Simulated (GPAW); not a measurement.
# BN in line between two Si chains: one junction, four ways to compute it

The conductance of BN in line between two Si chains at zero bias, for electrons of each energy, on one geometry (GPAW), by PBE and DZP basis; PBE and SZP basis; PBE and SZ basis; LDA and DZP basis. SZ, SZP and DZP are atomic-orbital bases of growing size. The atoms stand where they were built, without relaxation. Both spins are treated alike.

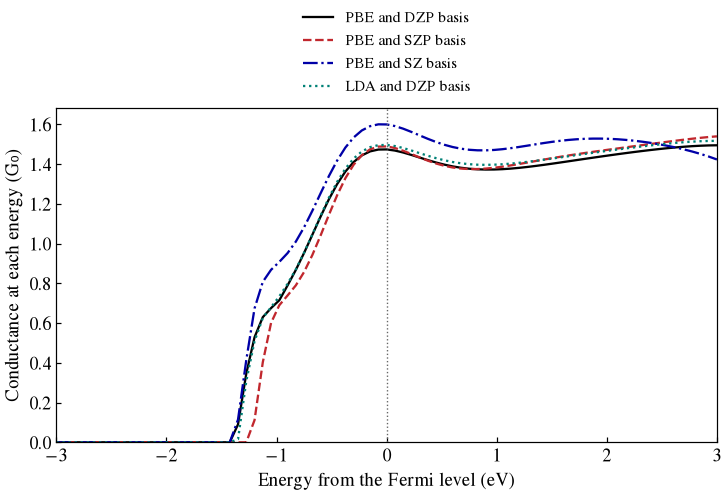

| run | conductance at the Fermi level (G₀ = 2e²/h) |
| --- | --- |
| PBE and DZP basis | 1.47 |
| PBE and SZP basis | 1.49 |
| PBE and SZ basis | 1.60 |
| LDA and DZP basis | 1.50 |

At the Fermi level the conductances lie within 9 % of each other. The largest difference from the first one anywhere in the window is 0.42 G₀.

Wall times in the study that this comes from, which may hold more runs than are used here (GPAW, transmission, Si10BN, 12 atoms, k-mesh 1×1×3, transverse mesh 1×1), all on 1 thread of Arm Neoverse N1, shared host:

| level | basis | wall time |
| --- | --- | --- |
| PBE, LCAO | dzp | 86 s |
| PBE, LCAO | szp(dzp) | 73 s |
| PBE, LCAO | sz(dzp) | 46 s |
| LDA, LCAO | dzp | 73 s |
